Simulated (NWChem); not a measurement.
Run report: BSiNH9Cl, single-point calculation

System: BSiNH9Cl.
Method: M06-2X/pcseg-1, RKS, dispersion D3(0) (NWChem 7.3.0).

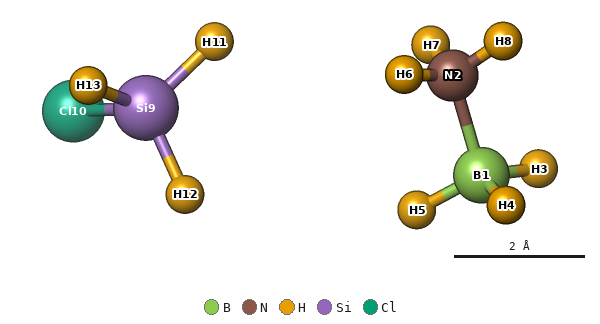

Fig. 1: The structure (ball-and-stick view, seen at a tilt; atoms are numbered from 1 in the order of the input). Bond lengths as drawn: B–H 1.21 Å, B–N 1.64 Å, Cl–Si 2.05 Å, H–N 1.01 Å and H–Si 1.48 Å.

**The input**
```
echo
start bclh9nsi
title "BClH9NSi"
memory total 2200 mb

geometry units angstroms noautosym nocenter noautoz
   B    -0.202830    0.257950   -0.768420
   N     0.194970   -0.247950    0.738680
   H    -0.089730   -0.721250   -1.474020
   H    -1.344120    0.656850   -0.680220
   H     0.592880    1.133750   -1.031420
   H     0.129270    0.514150    1.405680
   H     1.145080   -0.604150    0.762280
   H    -0.425520   -0.989350    1.047480
   Si    3.626330    3.053860    1.632850
   Cl    5.592220    3.247440    1.071820
   H     3.357670    1.626330    1.920570
   H     2.770890    3.526020    0.520280
   H     3.399370    3.876010    2.843280
end

basis spherical bse
   B library pcseg-1
   N library pcseg-1
   H library pcseg-1
   Si library pcseg-1
   Cl library pcseg-1
end

dft
   xc m06-2x
   disp vdw 3
   grid fine
   convergence energy 1e-08
   iterations 100
   mulliken
   noprint "final vectors analysis"
end

task dft
```

Run on 1 thread of AMD EPYC (Zen 5), 16 GiB of memory available, shared host.

Command:
```bash
nwchem bclh9nsi.nw > bclh9nsi.out
```

**The program's output**
```
============================== echo of input deck ==============================
echo
start bclh9nsi
title "BClH9NSi"
memory total 2200 mb

geometry units angstroms noautosym nocenter noautoz
   B    -0.202830    0.257950   -0.768420
   N     0.194970   -0.247950    0.738680
   H    -0.089730   -0.721250   -1.474020
   H    -1.344120    0.656850   -0.680220
   H     0.592880    1.133750   -1.031420
   H     0.129270    0.514150    1.405680
   H     1.145080   -0.604150    0.762280
   H    -0.425520   -0.989350    1.047480
   Si    3.626330    3.053860    1.632850
   Cl    5.592220    3.247440    1.071820
   H     3.357670    1.626330    1.920570
   H     2.770890    3.526020    0.520280
   H     3.399370    3.876010    2.843280
end

basis spherical bse
   B library pcseg-1
   N library pcseg-1
   H library pcseg-1
   Si library pcseg-1
   Cl library pcseg-1
end

dft
   xc m06-2x
   disp vdw 3
   grid fine
   convergence energy 1e-08
   iterations 100
   mulliken
   noprint "final vectors analysis"
end

task dft
================================================================================

             Northwest Computational Chemistry Package (NWChem) 7.3.0
             --------------------------------------------------------

           Job information
           ---------------

    nwchem branch   = 7.3.0
    use scalapack   = T
    input           = bclh9nsi.nw
    prefix          = bclh9nsi.
    data base       = ./bclh9nsi.db
    status          = startup
    nproc           =        1

           Memory information
           ------------------

    heap     =     72089596 doubles =      550.0 Mbytes
    stack    =     72089601 doubles =      550.0 Mbytes
    global   =    144179200 doubles =     1100.0 Mbytes (distinct from heap & stack)
    total    =    288358397 doubles =     2200.0 Mbytes
    verify   = yes
    hardfail = no

           Directory information
           ---------------------

  0 permanent = .
  0 scratch   = .

                                NWChem Input Module
                                -------------------

                                     BClH9NSi
                                     --------

 Scaling coordinates for geometry "geometry" by  1.889725989
 (inverse scale =  0.529177249)

                             Geometry "geometry" -> ""
                             -------------------------

 Output coordinates in angstroms (scale by  1.889725989 to convert to a.u.)

  No.       Tag          Charge          X              Y              Z
 ---- ---------------- ---------- -------------- -------------- --------------
    1 B                    5.0000    -0.20283000     0.25795000    -0.76842000
    2 N                    7.0000     0.19497000    -0.24795000     0.73868000
    3 H                    1.0000    -0.08973000    -0.72125000    -1.47402000
    4 H                    1.0000    -1.34412000     0.65685000    -0.68022000
    5 H                    1.0000     0.59288000     1.13375000    -1.03142000
    6 H                    1.0000     0.12927000     0.51415000     1.40568000
    7 H                    1.0000     1.14508000    -0.60415000     0.76228000
    8 H                    1.0000    -0.42552000    -0.98935000     1.04748000
    9 Si                  14.0000     3.62633000     3.05386000     1.63285000
   10 Cl                  17.0000     5.59222000     3.24744000     1.07182000
   11 H                    1.0000     3.35767000     1.62633000     1.92057000
   12 H                    1.0000     2.77089000     3.52602000     0.52028000
   13 H                    1.0000     3.39937000     3.87601000     2.84328000

      Atomic Mass
      -----------

      B                 11.009310
      N                 14.003070
      H                  1.007825
      Si                27.976930
      Cl                34.968850

 Effective nuclear repulsion energy (a.u.)     184.0616372926

            Nuclear Dipole moment (a.u.)
            ----------------------------
        X                 Y               Z
 ---------------- ---------------- ----------------
   294.2734032772   201.3181409469    90.1841681407

            XYZ format geometry
            -------------------
    13
 geometry
 B                    -0.20283000     0.25795000    -0.76842000
 N                     0.19497000    -0.24795000     0.73868000
 H                    -0.08973000    -0.72125000    -1.47402000
 H                    -1.34412000     0.65685000    -0.68022000
 H                     0.59288000     1.13375000    -1.03142000
 H                     0.12927000     0.51415000     1.40568000
 H                     1.14508000    -0.60415000     0.76228000
 H                    -0.42552000    -0.98935000     1.04748000
 Si                    3.62633000     3.05386000     1.63285000
 Cl                    5.59222000     3.24744000     1.07182000
 H                     3.35767000     1.62633000     1.92057000
 H                     2.77089000     3.52602000     0.52028000
 H                     3.39937000     3.87601000     2.84328000

 ==============================================================================
                                internuclear distances
 ------------------------------------------------------------------------------
       center one      |      center two      | atomic units |  angstroms
 ------------------------------------------------------------------------------
    2 N                |   1 B                |     3.09680  |     1.63876
    3 H                |   1 B                |     2.29078  |     1.21223
    4 H                |   1 B                |     2.29074  |     1.21221
    5 H                |   1 B                |     2.29066  |     1.21217
    6 H                |   2 N                |     1.91786  |     1.01489
    7 H                |   2 N                |     1.91800  |     1.01496
    8 H                |   2 N                |     1.91790  |     1.01491
   10 Cl               |   9 Si               |     3.88059  |     2.05352
   11 H                |   9 Si               |     2.79833  |     1.48081
   12 H                |   9 Si               |     2.79815  |     1.48072
   13 H                |   9 Si               |     2.79819  |     1.48074
 ------------------------------------------------------------------------------
                         number of included internuclear distances:         11
 ==============================================================================

 ==============================================================================
                                 internuclear angles
 ------------------------------------------------------------------------------
        center 1       |       center 2       |       center 3       |  degrees
 ------------------------------------------------------------------------------
    2 N                |   1 B                |   3 H                |   105.27
    2 N                |   1 B                |   4 H                |   105.26
    2 N                |   1 B                |   5 H                |   105.26
    3 H                |   1 B                |   4 H                |   113.33
    3 H                |   1 B                |   5 H                |   113.33
    4 H                |   1 B                |   5 H                |   113.33
    1 B                |   2 N                |   6 H                |   110.91
    1 B                |   2 N                |   7 H                |   110.91
    1 B                |   2 N                |   8 H                |   110.91
    6 H                |   2 N                |   7 H                |   107.99
    6 H                |   2 N                |   8 H                |   108.00
    7 H                |   2 N                |   8 H                |   107.99
   10 Cl               |   9 Si               |  11 H                |   108.52
   10 Cl               |   9 Si               |  12 H                |   108.53
   10 Cl               |   9 Si               |  13 H                |   108.53
   11 H                |   9 Si               |  12 H                |   110.40
   11 H                |   9 Si               |  13 H                |   110.40
   12 H                |   9 Si               |  13 H                |   110.40
 ------------------------------------------------------------------------------
                            number of included internuclear angles:         18
 ==============================================================================

                      Basis "ao basis" -> "" (spherical)
                      -----
  [basis functions not shown]

 Summary of "ao basis" -> "" (spherical)
 ------------------------------------------------------------------------------
       Tag                 Description            Shells   Functions and Types
 ---------------- ------------------------------  ------  ---------------------
 B                          pcseg-1                  6       14   3s2p1d
 N                          pcseg-1                  6       14   3s2p1d
 H                          pcseg-1                  3        5   2s1p
 Si                         pcseg-1                  8       18   4s3p1d
 Cl                         pcseg-1                  8       18   4s3p1d

                                 NWChem DFT Module
                                 -----------------

                                     BClH9NSi

 Summary of "ao basis" -> "ao basis" (spherical)
 ------------------------------------------------------------------------------
       Tag                 Description            Shells   Functions and Types
 ---------------- ------------------------------  ------  ---------------------
 B                          pcseg-1                  6       14   3s2p1d
 N                          pcseg-1                  6       14   3s2p1d
 H                          pcseg-1                  3        5   2s1p
 Si                         pcseg-1                  8       18   4s3p1d
 Cl                         pcseg-1                  8       18   4s3p1d

  Caching 1-el integrals
  itol2e modified to match energy
  convergence criterion.
  tol_rho modified to match energy
  convergence criterion.

            General Information
            -------------------
          SCF calculation type: DFT
          Wavefunction type:  closed shell.
          No. of atoms     :    13
          No. of electrons :    52
           Alpha electrons :    26
            Beta electrons :    26
          Charge           :     0
          Spin multiplicity:     1
          Use of symmetry is: off; symmetry adaption is: off
          Maximum number of iterations: 100
          AO basis - number of functions:   109
                     number of shells:    55
          Convergence on energy requested:  1.00D-08
          Convergence on density requested:  1.00D-05
          Convergence on gradient requested:  5.00D-04

              XC Information
              --------------
                       M06-2X Method XC Functional
                     Hartree-Fock (Exact) Exchange  0.540
                        M06-2X Exchange Functional  1.000
                      M06-2X Correlation Potential  1.000

             Grid Information
             ----------------
          Grid used for XC integration:  fine
          Radial quadrature: Mura-Knowles
          Angular quadrature: Lebedev.
          Tag              B.-S. Rad. Rad. Pts. Rad. Cut. Ang. Pts.
          ---              ---------- --------- --------- ---------
          B                   0.85       70          15.0       590
          N                   0.65       70          15.0       590
          H                   0.35       60          16.0       590
          Si                  1.10      123          14.0       770
          Cl                  1.00      123          17.0       770
          Grid pruning is: on
          Number of quadrature shells:   926
          Spatial weights used:  Erf1

          Convergence Information
          -----------------------
          Convergence aids based upon iterative change in
          total energy or number of iterations.
          Levelshifting, if invoked, occurs when the
          HOMO/LUMO gap drops below (HL_TOL):  1.00D-02
          DIIS, if invoked, will attempt to extrapolate
          using up to (NFOCK): 10 stored Fock matrices.

                    Damping( 0%)  Levelshifting(0.5)       DIIS
                  --------------- ------------------- ---------------
          dE  on:    start            ASAP                start
          dE off:    2 iters        100 iters           100 iters

      Screening Tolerance Information
      -------------------------------
          Density screening/tol_rho:  1.00D-11
          AO Gaussian exp screening on grid/accAOfunc:  18
          CD Gaussian exp screening on grid/accCDfunc:  20
          XC Gaussian exp screening on grid/accXCfunc:  20
          Schwarz screening/accCoul:  1.00D-09

      Dispersion Parameters
      ---------------------

             DFT-D3 Model
          s6 scale factor  :        1.000000000000
          s8 scale factor  :        0.000000000000
          sr6 scale factor :        1.619000000000
          sr8 scale factor :        1.000000000000
              vdW contrib  :       -0.000236137904

      Superposition of Atomic Density Guess
      -------------------------------------

 Sum of atomic energies:        -831.53528990

      Non-variational initial energy
      ------------------------------

 Total energy =    -833.177823
 1-e energy   =   -1511.373491
 2-e energy   =     494.134031
 HOMO         =      -0.386927
 LUMO         =       0.025925

   Time after variat. SCF:      0.2

     ---------------------------------------------
      Total Density - Mulliken Population Analysis
     ---------------------------------------------

    Atom       Charge   Shell Charges
 -----------   ------   -------------------------------------------------------
    1 B    5     5.29   2.00  0.73  0.42  1.59  0.51  0.04
    2 N    7     7.45   2.00  0.84  0.58  2.50  1.52  0.01
    3 H    1     1.06   0.78  0.27  0.01
    4 H    1     1.06   0.78  0.27  0.01
    5 H    1     1.06   0.78  0.27  0.01
    6 H    1     0.70   0.60  0.06  0.03
    7 H    1     0.70   0.60  0.06  0.03
    8 H    1     0.70   0.60  0.06  0.03
    9 Si  14    13.31   2.00  2.00  0.92  0.34  5.99  1.72  0.22  0.12
   10 Cl  17    17.43   2.00  2.00  1.22  0.72  5.99  3.95  1.54  0.01
   11 H    1     1.08   0.73  0.35  0.01
   12 H    1     1.08   0.73  0.35  0.01
   13 H    1     1.08   0.73  0.35  0.01
   Time prior to 1st pass:      0.2

 Grid_pts file          = ./bclh9nsi.gridpts.0
 Record size in doubles =  12289        No. of grid_pts per rec  =   3070
 Max. records in memory =    257        Max. recs in file   = *********

           Memory utilization after 1st SCF pass:
           Heap Space remaining (MW):       35.37            35369564
          Stack Space remaining (MW):       72.09            72088668

   convergence    iter        energy       DeltaE   RMS-Dens  Diis-err    time
 ---------------- ----- ----------------- --------- --------- ---------  ------
 d= 0,ls=0.0,diis     1   -834.5494166702 -1.02D+03  6.79D-03  3.21D-01     1.9
 d= 0,ls=0.0,diis     2   -834.5932211744 -4.38D-02  2.88D-03  6.79D-02     3.3
 d= 0,ls=0.0,diis     3   -834.6019874748 -8.77D-03  7.71D-04  6.75D-03     4.9
 d= 0,ls=0.0,diis     4   -834.6030194651 -1.03D-03  1.44D-04  2.13D-04     6.4
 d= 0,ls=0.0,diis     5   -834.6030467823 -2.73D-05  4.36D-05  3.31D-05     8.1
  Resetting Diis
 d= 0,ls=0.0,diis     6   -834.6030507886 -4.01D-06  1.20D-05  2.41D-06     9.7
 d= 0,ls=0.0,diis     7   -834.6030510689 -2.80D-07  4.27D-06  9.72D-08    11.3
 d= 0,ls=0.0,diis     8   -834.6030510770 -8.13D-09  1.73D-06  5.29D-08    12.9

         Total DFT energy =     -834.603051077032
      One electron energy =    -1514.999748983145
           Coulomb energy =      559.756740344978
    Exchange-Corr. energy =      -63.421443593597
 Nuclear repulsion energy =      184.061637292636

    Dispersion correction =       -0.000236137904

 Numeric. integr. density =       51.999997858960

     Total iterative time =     12.7s

     ---------------------------------------------
      Total Density - Mulliken Population Analysis
     ---------------------------------------------

    Atom       Charge   Shell Charges
 -----------   ------   -------------------------------------------------------
    1 B    5     5.07   2.00  0.59  0.30  1.65  0.49  0.03
    2 N    7     7.34   2.00  0.83  0.58  2.52  1.39  0.02
    3 H    1     1.09   0.78  0.30  0.01
    4 H    1     1.09   0.78  0.30  0.01
    5 H    1     1.10   0.78  0.31  0.01
    6 H    1     0.77   0.71  0.03  0.03
    7 H    1     0.77   0.71  0.03  0.03
    8 H    1     0.77   0.71  0.03  0.03
    9 Si  14    13.43   2.00  1.99  0.97  0.25  5.99  2.01  0.03  0.18
   10 Cl  17    17.31   2.00  1.99  1.22  0.73  5.99  3.85  1.49  0.02
   11 H    1     1.12   0.76  0.35  0.01
   12 H    1     1.06   0.75  0.30  0.01
   13 H    1     1.09   0.76  0.32  0.01

     -------------------------------------------
      Total Density - Lowdin Population Analysis
     -------------------------------------------

    Atom       Charge   Shell Charges
 -----------   ------   -------------------------------------------------------
    1 B    5     5.29   1.98  0.45  0.33  1.60  0.85  0.09
    2 N    7     6.99   1.99  0.65  0.46  2.31  1.54  0.05
    3 H    1     1.06   0.69  0.35  0.02
    4 H    1     1.06   0.69  0.35  0.02
    5 H    1     1.06   0.69  0.35  0.02
    6 H    1     0.85   0.61  0.15  0.09
    7 H    1     0.84   0.61  0.15  0.09
    8 H    1     0.84   0.61  0.15  0.09
    9 Si  14    13.52   2.00  1.93  0.66  0.36  5.90  1.82  0.60  0.25
   10 Cl  17    17.20   2.00  1.96  1.05  0.79  5.92  3.60  1.86  0.03
   11 H    1     1.11   0.70  0.39  0.02
   12 H    1     1.08   0.69  0.37  0.02
   13 H    1     1.10   0.70  0.38  0.02

 center of mass
 --------------
 x =   5.98135629 y =   4.04036025 z =   1.76066579

 moments of inertia (a.u.)
 ------------------
        1021.944984357873       -1125.830940548622        -398.510484235717
       -1125.830940548622        2103.591592748372        -278.384544231789
        -398.510484235717        -278.384544231789        2666.822455522367

     Multipole analysis of the density
     ---------------------------------

     L   x y z        total         alpha         beta         nuclear
     -   - - -        -----         -----         ----         -------
     0   0 0 0     -0.000000    -26.000000    -26.000000     52.000000

     1   1 0 0     -0.138752   -147.206078   -147.206078    294.273403
     1   0 1 0     -0.705997   -101.012069   -101.012069    201.318141
     1   0 0 1      2.188001    -43.998084    -43.998084     90.184168

     2   2 0 0    -44.248402  -1361.983921  -1361.983921   2679.719441
     2   1 1 0     -4.154655   -879.172839   -879.172839   1754.191022
     2   1 0 1     -0.385280   -366.548190   -366.548190    732.711101
     2   0 2 0    -33.079438   -631.752060   -631.752060   1230.424681
     2   0 1 1      0.804989   -252.001403   -252.001403    504.807796
     2   0 0 2    -31.920287   -164.204386   -164.204386    296.488484

 Task  times  cpu:       12.9s     wall:       12.9s
 Total times  cpu:       12.9s     wall:       12.9s
```

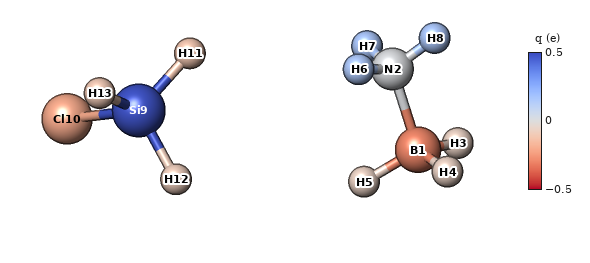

Fig. 2: Löwdin charges, as the colour of each atom (ball-and-stick view, seen at a tilt; atoms are numbered from 1 in the order of the input). By element: B −0.29, N +0.01, H −0.11 to +0.16, Si +0.48 and Cl −0.20 e.

**Results in brief**

```tsv
quantity	value
outcome	converged
total energy	−834.603051 hartree
dispersion energy	−0.000236 hartree
basis functions	109
dipole moment	5.85 D
wall time	14 s
peak memory	0.14 GiB
```
